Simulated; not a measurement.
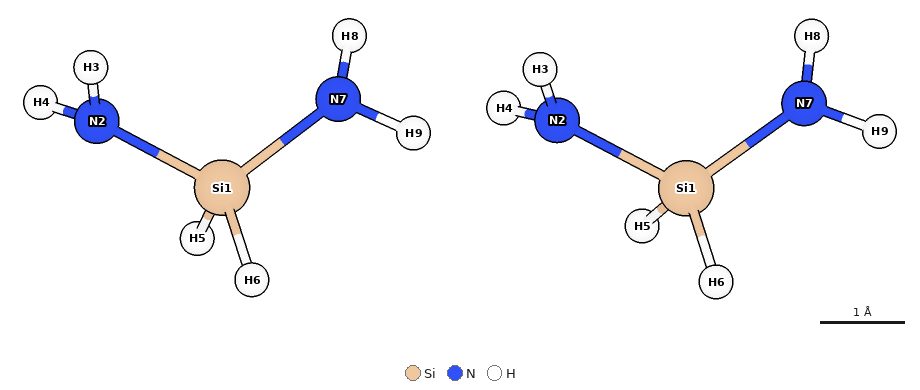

Two geometries of SiN₂H₆, drawn at one scale. One is the start of a relaxation, the other its converged end. Style: ball-and-stick. Shown face on.

Theory: RKS PBE-D4/6-31G*. Set-up: no spin polarisation; force threshold 0.03 eV/Å; at most 50 steps.

Question: Which of the two is the end point?

Answer: The left one is the relaxed one. The run was meant to prepare an end point of a later path (reaction) calculation, from a guessed geometry; whether the relaxed structure still is that end point isn't judged here. The energy falls by 3.55 kcal/mol in 6 geometry steps. Largest force component: 1.5 eV/Å at the start, 0.012 eV/Å at the end. H5 moves most after the best rigid fit: 0.25 Å. By element the largest moves are H 0.25 Å, N 0.10 Å, Si 0.06 Å. Some distances before and after: Si1–H5 1.468 → 1.509 Å, Si1–N2 1.770 → 1.733 Å, Si1–N7 1.730 → 1.743 Å. Among the angles between lasting bonds that change: N2–Si1–H5 89.7° → 102.4°, H5–Si1–H6 114.3° → 109.1°, Si1–N2–H3 126.3° → 121.3°. The run took 9.4 s on 1 thread of Intel(R) Xeon(R) Platinum 8488C (Sapphire Rapids), on a shared host, peak memory 0.14 GiB.
